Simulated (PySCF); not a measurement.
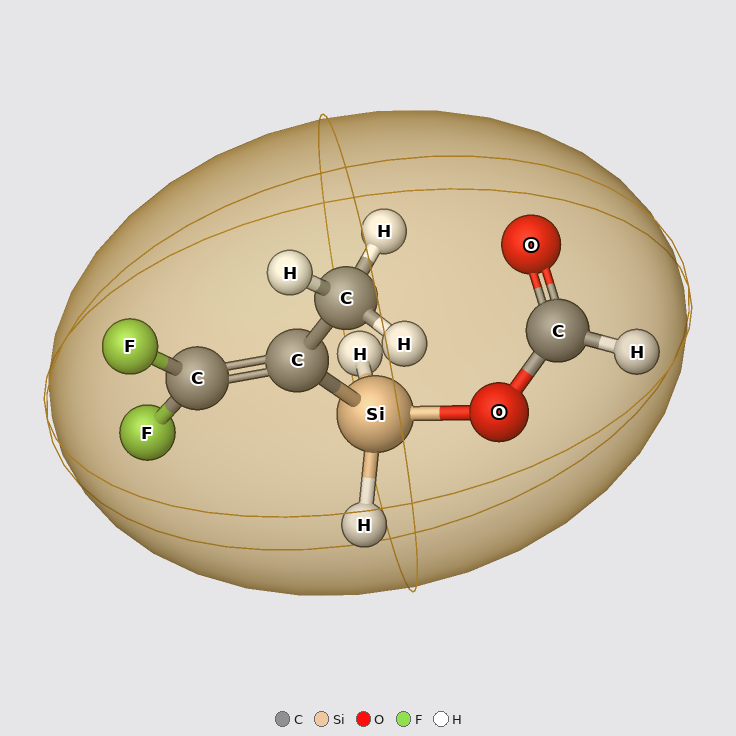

The ellipsoid shows the static dipole polarisability: its half-axes are proportional to the principal values. The geometry was computed by an optimisation with GFN2-xTB. No frequency run is at hand to confirm it as a minimum. Level of theory: CAM-B3LYP/def2-SVPD (PySCF 2.14.0).

> How large and how anisotropic is the polarisability?

Principal values 64.3, 77.0, 95.8 bohr³; mean 79.0 bohr³ (11.71 Å³); anisotropy 27.5 bohr³, so the longest axis is 1.49 times the shortest.

The geometry is semi-empirical. Around Si such bond lengths and angles can be off by a tenth of an ångström or more and by several degrees, and values that hang on the shape move with them.

Run time: the TDDFT CAM-B3LYP/def2-SVPD run behind this (15 atoms in its input) needed 3.4 min of wall time on one thread of Intel Xeon at 2.5 GHz, with a peak memory of 1.1 GiB. The host was shared with other jobs, which can slow a run.
